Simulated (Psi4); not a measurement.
# CdH2 (SMILES [H][Cd][H]) at wB97X-D/def2-QZVPP (core potential, sweep point 6)

What is the vertical ionisation energy of CdH2 at wB97X-D/def2-QZVPP (core potential, sweep point 6)? 

The results are computed with Psi4 1.11.

## Step 1: The structure to begin with

CdH2 has 3 atoms, charge 0, and is taken as a singlet. As SMILES, `[H][Cd][H]`. Geometry: a GFN2-xTB relaxation, a rough one for these elements and not checked as a minimum.

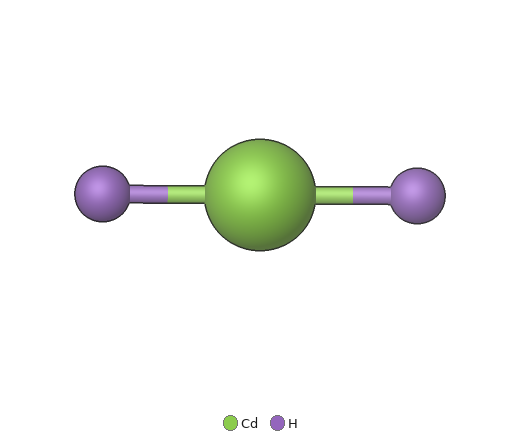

The structure, seen from a chosen angle (cadmium green, hydrogen purple).

## Step 2: A single-point energy at wB97X-D/def2-QZVPP (core potential, sweep point 6)

File run.py:

```python
import psi4

psi4.set_memory('1600 MB')
psi4.set_num_threads(1)
psi4.set_output_file('cdh2.out', False)

m = psi4.geometry("""
0 1
Cd     0.000260     0.000150     0.000510
H     -0.017450    -0.021530     1.657160
H      0.017190     0.021380    -1.657670
symmetry c1
""")

options = {'basis': 'def2-QZVPP', 'puream': True, 'scf_type': 'pk', 'dft_radial_points': 99, 'dft_spherical_points': 590}
psi4.set_options(options)

e_tot, wfn = psi4.energy("WB97X-D", return_wfn=True)
print(f'total energy {e_tot:.8f} hartree = {e_tot * 27.211386:.5f} eV')
```

Run with:

```console
$ python run.py
```

cdh2.out (excerpt; [...] marks lines left out):

```text
[...]
    !!!  WARNING: ECP capability is in beta. Please check occupations closely.  !!!
[...]
  Running in c1 symmetry.
[...]
  Nuclear repulsion =   12.928998111972909
[...]
  Multiplicity = 1
[...]
  Nalpha       = 11
  Nbeta        = 11
[...]
    Number of basis functions: 148
[...]
   @RKS iter   1:  -168.94884758522025   -6.99626e-01   1.62707e-03 ADIIS/DIIS
[...]
   @RKS iter   7:  -168.98551677383657   -5.84353e-08   2.65880e-07 DIIS
[...]
    Orbital Energies [Eh]
    ---------------------
    Doubly Occupied:
       1A     -4.283295     2A     -2.791204     3A     -2.791204
       4A     -2.786584     5A     -0.645796     6A     -0.618145
       7A     -0.618145     8A     -0.614056     9A     -0.614056
      10A     -0.414080    11A     -0.357311
[...]
  @RKS Final Energy:  -168.98551677383657
   => Energetics <=
    Nuclear Repulsion Energy =             12.9289981119729092
    One-Electron Energy =                -323.5787913209424005
    Two-Electron Energy =                 152.6209805339622676
    DFT Exchange-Correlation Energy =     -10.9566032771186883
    Empirical Dispersion Energy =          -0.0001008217106663
    VV10 Nonlocal Energy =                  0.0000000000000000
    Total Energy =                       -168.9855167738365651
[...]
 Multipole Moments:
 ------------------------------------------------------------------------------------
     Multipole            Electronic (a.u.)      Nuclear  (a.u.)        Total (a.u.)
 ------------------------------------------------------------------------------------
 L = 1.  Multiply by 2.5417464519 to convert [e a0] to [Debye]
 Dipole X            :         -0.0018403            0.0013761           -0.0004642
 Dipole Y            :          0.0036061           -0.0023383            0.0012678
 Dipole Z            :          0.0000000            0.0000000            0.0000000
 Magnitude           :                                                    0.0013501
[...]
```

On the terminal:

```text
total energy -168.98551677 hartree = -4598.33013 eV
```

Wall time 24 s (1 thread of Intel Xeon 6975P-C (Granite Rapids), shared host); peak memory 1.2 GiB.

## Step 3: The doublet cation at the same level

File cdh2.py:

```python
import psi4

psi4.set_memory(1600000000)
psi4.set_num_threads(1)
psi4.core.set_output_file('output.dat', False)

geom = psi4.geometry("""
1 2
Cd     0.000260     0.000150     0.000510
H     -0.017450    -0.021530     1.657160
H      0.017190     0.021380    -1.657670
symmetry c1
""")

psi4.set_options({
    'basis': 'def2-QZVPP',
    'reference': 'uks',
    'puream': True,
    'scf_type': 'pk',
    'dft_radial_points': 99,
    'dft_spherical_points': 590,
    'maxiter': 150,
})

E, wfn = psi4.energy("wb97x-d", molecule=geom, return_wfn=True)
print('E =', round(E, 9))
```

Run with:

```console
$ python cdh2.py
```

output.dat (excerpt; [...] marks lines left out):

```text
[...]
    !!!  WARNING: ECP capability is in beta. Please check occupations closely.  !!!
[...]
  Running in c1 symmetry.
[...]
  Nuclear repulsion =   12.928998111972909
[...]
  Multiplicity = 2
[...]
  Nalpha       = 11
  Nbeta        = 10
[...]
    Number of basis functions: 148
[...]
   @UKS iter   1:  -168.58240380175926   -3.33182e-01   9.72517e-04 DIIS/ADIIS
[...]
   @UKS iter   8:  -168.59994909617606   -3.44509e-08   5.16956e-07 DIIS
[...]
   @S^2 Observed:                7.797869443E-01
[...]
    Orbital Energies [Eh]
    ---------------------
    Alpha Occupied:
       1A     -4.562232     2A     -3.072910     3A     -3.067504
       4A     -3.067504     5A     -0.953047     6A     -0.897554
       7A     -0.897554     8A     -0.890930     9A     -0.890930
      10A     -0.706625    11A     -0.700243
    Alpha Virtual:
      12A     -0.180149    13A     -0.180149    14A     -0.169030
      15A     -0.071206    16A     -0.056218    17A     -0.007568
      18A     -0.007568    19A      0.060848    20A      0.107980
      21A      0.107980    22A      0.109008    23A      0.157788
      24A      0.170600    25A      0.170600    26A      0.228834
[...]
  @UKS Final Energy:  -168.59994909617606
   => Energetics <=
    Nuclear Repulsion Energy =             12.9289981119729092
    One-Electron Energy =                -317.3274462036062005
    Two-Electron Energy =                 146.6259102487299515
    DFT Exchange-Correlation Energy =     -10.8273104315620561
    Empirical Dispersion Energy =          -0.0001008217106663
    VV10 Nonlocal Energy =                  0.0000000000000000
    Total Energy =                       -168.5999490961760614
[...]
 Multipole Moments:
 ------------------------------------------------------------------------------------
     Multipole            Electronic (a.u.)      Nuclear  (a.u.)        Total (a.u.)
 ------------------------------------------------------------------------------------
 L = 1.  Multiply by 2.5417464519 to convert [e a0] to [Debye]
 Dipole X            :         -0.0015338            0.0013761           -0.0001576
 Dipole Y            :         -0.0017482           -0.0023383           -0.0040865
 Dipole Z            :         -0.0000000            0.0000000           -0.0000000
 Magnitude           :                                                    0.0040895
[...]
```

Standard output:

```text
E = -168.599949096
```

Wall time 32 s (1 thread of Intel Xeon 6975P-C (Granite Rapids), shared host); peak memory 1.2 GiB.

## Step 4: Outcome

At wB97X-D/def2-QZVPP (core potential, sweep point 6):

| quantity | value |
| --- | --- |
| singlet CdH2: total energy | -168.98552 Eh |
| singlet CdH2: dipole moment | 0.00 D |
| singlet CdH2: HOMO energy | -9.72 eV |
| singlet CdH2: LUMO energy | 0.63 eV |
| singlet CdH2: HOMO–LUMO gap | 10.35 eV |
| singlet CdH2: dispersion energy | -0.26 kJ/mol |
| doublet cation: total energy | -168.59995 Eh |
| doublet cation: HOMO energy (highest over α and β) | -17.60 eV |
| doublet cation: LUMO energy (lowest over α and β) | -11.25 eV |
| doublet cation: dispersion energy | -0.26 kJ/mol |
| doublet cation: ⟨S²⟩ | 0.780 |
| vertical ionisation energy (to the doublet cation) | 10.492 eV |

What this shows: Removing an electron at fixed nuclei costs 10.49 eV (1012 kJ/mol). −ε(HOMO) before ionisation, 9.72 eV, is 0.77 eV below this ionisation energy.
